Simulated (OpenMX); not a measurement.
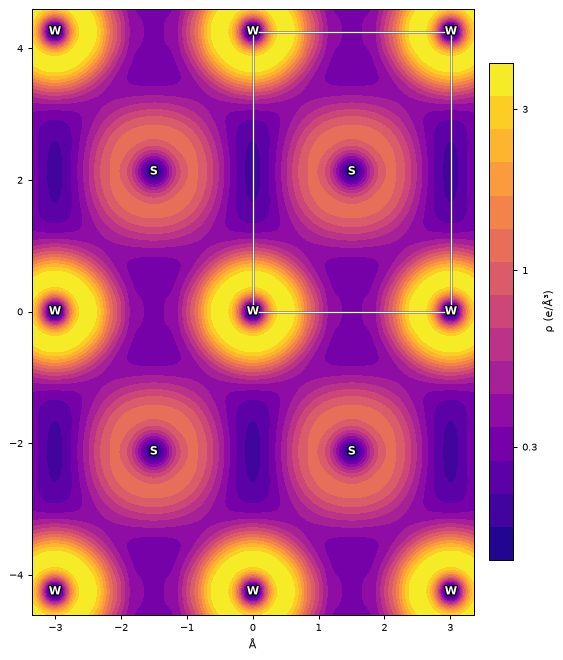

*WS. Valence pseudo-density on the (101) plane of the conventional cell.*

Space group Pm-3m; a generated structure, not necessarily the stable one.

Computed with Kohn-Sham DFT of a periodic cell, PBE, spin-orbit coupling, OpenMX 2013 PBE set in OpenMX 3.8.5.

Core electrons are replaced by pseudopotentials, and the valence fields are smoothed inside the atomic spheres.

The calculation's input:

```
System.CurrrentDirectory             ./
System.Name                          WS
DATA.PATH                            ./DFT_DATA13
level.of.stdout                      1
level.of.fileout                     1
Species.Number                       2
<Definition.of.Atomic.Species
  W   W7.0-s3p2d2f1          W_PBE13
  S   S7.0-s2p2d1f1          S_PBE13
Definition.of.Atomic.Species>

Atoms.Number                         2
Atoms.SpeciesAndCoordinates.Unit     FRAC
<Atoms.SpeciesAndCoordinates
    1  W     0.5000000000    0.5000000000    0.5000000000   6.000  6.000     0.00    0.00    0.00    0.00  0  off
    2  S     0.0000000000    0.0000000000    0.0000000000   3.000  3.000     0.00    0.00    0.00    0.00  0  off
Atoms.SpeciesAndCoordinates>

Atoms.UnitVectors.Unit               Ang
<Atoms.UnitVectors
     3.0078900000    0.0000000000    0.0000000000
     0.0000000000    3.0078900000    0.0000000000
     0.0000000000    0.0000000000    3.0078900000
Atoms.UnitVectors>

scf.XcType                           GGA-PBE
scf.SpinPolarization                 nc
scf.SpinOrbit.Coupling               on
scf.ElectronicTemperature            580.226
scf.energycutoff                     400.0
scf.maxIter                          100
scf.EigenvalueSolver                 band
scf.Kgrid                            5 5 5
scf.Mixing.Type                      rmm-diisk
scf.Init.Mixing.Weight               0.05
scf.Min.Mixing.Weight                0.001
scf.Max.Mixing.Weight                0.3
scf.Mixing.History                   25
scf.Mixing.StartPulay                8
scf.criterion                        1.0e-7
MD.Type                              nomd
Band.dispersion                      on
Band.Nkpath                          6
<Band.kpath
    8   0.000000  0.000000  0.000000    0.000000  0.500000  0.000000  G X
    8   0.000000  0.500000  0.000000    0.500000  0.500000  0.000000  X M
   11   0.500000  0.500000  0.000000    0.000000  0.000000  0.000000  M G
   14   0.000000  0.000000  0.000000    0.500000  0.500000  0.500000  G R
   11   0.500000  0.500000  0.500000    0.000000  0.500000  0.000000  R X
    8   0.500000  0.500000  0.000000    0.500000  0.500000  0.500000  M R
Band.kpath>
```

Launched as:

```sh
openmx WS.dat -nt 1 > WS.std
```

Below, planes, directions and counts refer to the conventional cell (a = 3.01 Å, b = 3.01 Å, c = 3.01 Å, α = 90.00°, β = 90.00°, γ = 90.00°).

Q: What does the map show?

A:
- Atoms in the plane: W and S.
- W–S (2.60 Å): ρ is about 0.41 e/Å³ halfway.
- Between the atoms the lowest density in this plane is 0.2 e/Å³.

The PBE band structure with spin-orbit coupling behind this (2 atoms in its input) took 5.4 min (wall time) on one thread of Arm Neoverse V1. The host was shared with other jobs.
